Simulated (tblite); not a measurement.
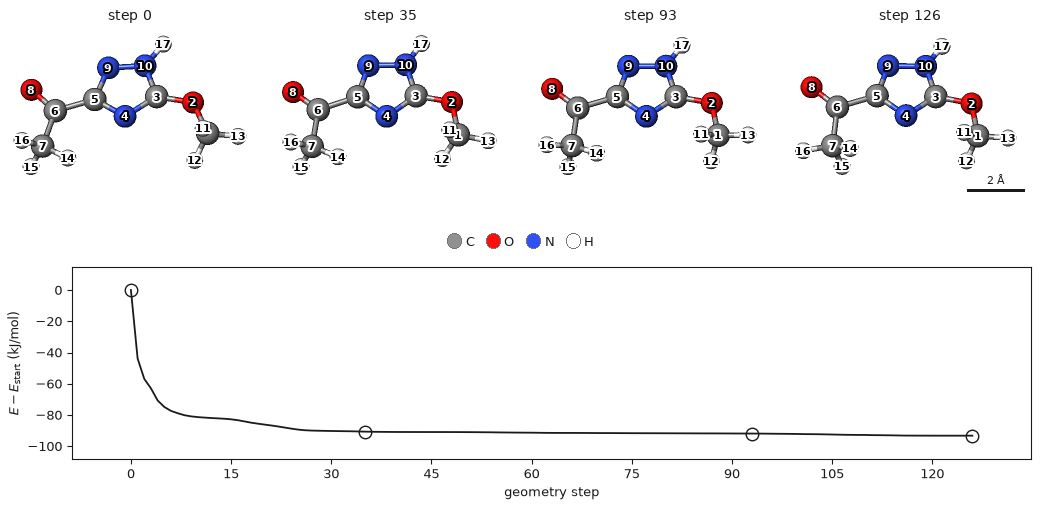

Frames of a relaxation of C$_{5}$H$_{7}$N$_{3}$O$_{2}$, marked on the history of the run. The picture is a ball-and-stick view, seen at a tilt.

Level of theory: tblite, GFN2-xTB geometry optimisation, gas phase. 

> Describe the path.

The largest move after the best rigid fit is that of H15, 1.11 Å. Largest moves by element: H 1.11 Å, O 0.40 Å, C 0.37 Å, N 0.11 Å. Near-neighbour distances that change, for instance: C6–O8 1.262 → 1.206 Å, N10–H17 1.062 → 1.007 Å, C3–N4 1.351 → 1.307 Å, C1–H11 1.125 → 1.092 Å. Bond angles that change, for instance: C1–O2–C3 127.2° → 114.6°, N4–C5–N9 104.8° → 113.2°, C5–C6–C7 121.8° → 113.4°. Groups turn about C6–C7 by about 45°, C1–O2 by about 20°. The energy falls by 93.2 kJ/mol in 126 geometry steps. From step 0 to 35: H11 moves most (0.49 Å), energy −90.6 kJ/mol. From step 35 to 93: H atoms move most (0.37 Å), energy −1.24 kJ/mol. From step 93 to 126: H15 moves most (0.51 Å), energy −1.35 kJ/mol.

| step | E − E(0), kJ/mol |
| --- | --- |
| 0 | 0.00 |
| 1 | -43.83 |
| 2 | -56.89 |
| 3 | -62.97 |
| 4 | -70.70 |
| 5 | -74.86 |
| 6 | -77.38 |
| 7 | -78.85 |
| 8 | -80.13 |
| 9 | -80.87 |
| 10 | -81.34 |
| 16 | -83.32 |
| 22 | -87.33 |
| 28 | -90.07 |
| 34 | -90.54 |
| 41 | -90.89 |
| 47 | -90.92 |
| 53 | -91.05 |
| 59 | -91.31 |
| 65 | -91.48 |
| 71 | -91.58 |
| 77 | -91.67 |
| 83 | -91.75 |
| 89 | -91.82 |
| 95 | -91.94 |
| 102 | -92.28 |
| 108 | -92.72 |
| 114 | -93.03 |
| 120 | -93.23 |
| 126 | -93.24 |
